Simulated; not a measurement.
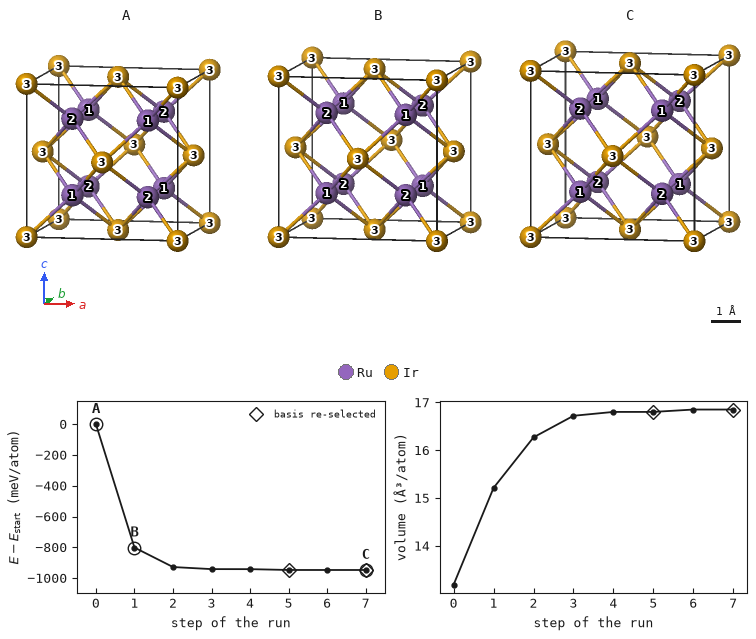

Frames of a relaxation of a crystal of IrRu2 (a generated structure, set up in Fm-3m) (coarse preliminary run), marked on the history of the run. The picture is a ball-and-stick view of the conventional cell (4 times the calculation's cell), seen slightly off an axis. Lengths and directions refer to the drawn axes.

The calculation used DFT PBE, scalar-relativistic, plane waves, PAW. (plane-wave cutoff 420 eV; k-point mesh 6 × 6 × 6; occupations gaussian; smearing width 0.1 eV; no spin polarisation; cell and atoms relaxed; force threshold 0.04 eV/Å; at most 70 steps)

**Describe the path.**

After 5 accepted moves (7 points after the start) the energy has fallen by 947 meV per atom. All forces vanish by symmetry, so only the cell relaxes. Pressure: 104.47 GPa at the start and 0.05 GPa at the end. The SCF was repeated twice at an unchanged geometry on a basis and grid sized afresh for the cell, which shifted the energy by 5.3 meV per atom at most. The atoms keep their places relative to the cell (all moves are under 0.005 Å). The drawn cell changes as follows: a = b = c 5.409 → 5.870 Å (+8.5 %); the volume changes by +27.8 %. Among the contacts that change: Ru1–Ru2 2.705 → 2.935 Å, Ru1–Ir3 2.342 → 2.542 Å. The space group stays Fm-3m (No. 225). The run took 5.7 s on 1 thread of Intel(R) Xeon(R) Gold 6455B (Sapphire Rapids) (shared host), peak memory 0.37 GiB. Energy changes below include the shifts from bases selected anew. From step 0 to 1: volume +15.3 %, energy −802 meV per atom. From step 1 to 7: volume +10.8 %, energy −146 meV per atom.

```json
{"step": "0", "E − E(0), meV/atom": "0.00", "pressure, GPa": "104.47", "volume, Å³/atom": "13.189", "note": ""}
{"step": "1", "E − E(0), meV/atom": "-801.65", "pressure, GPa": "31.12", "volume, Å³/atom": "15.213", "note": ""}
{"step": "2", "E − E(0), meV/atom": "-928.17", "pressure, GPa": "8.70", "volume, Å³/atom": "16.271", "note": ""}
{"step": "3", "E − E(0), meV/atom": "-941.67", "pressure, GPa": "1.23", "volume, Å³/atom": "16.722", "note": ""}
{"step": "4", "E − E(0), meV/atom": "-941.94", "pressure, GPa": "0.00", "volume, Å³/atom": "16.802", "note": ""}
{"step": "5", "E − E(0), meV/atom": "-947.28", "pressure, GPa": "0.75", "volume, Å³/atom": "16.802", "note": "same geometry, new basis"}
{"step": "6", "E − E(0), meV/atom": "-947.38", "pressure, GPa": "0.05", "volume, Å³/atom": "16.852", "note": ""}
{"step": "7", "E − E(0), meV/atom": "-947.40", "pressure, GPa": "0.05", "volume, Å³/atom": "16.852", "note": "same geometry, new basis"}
```
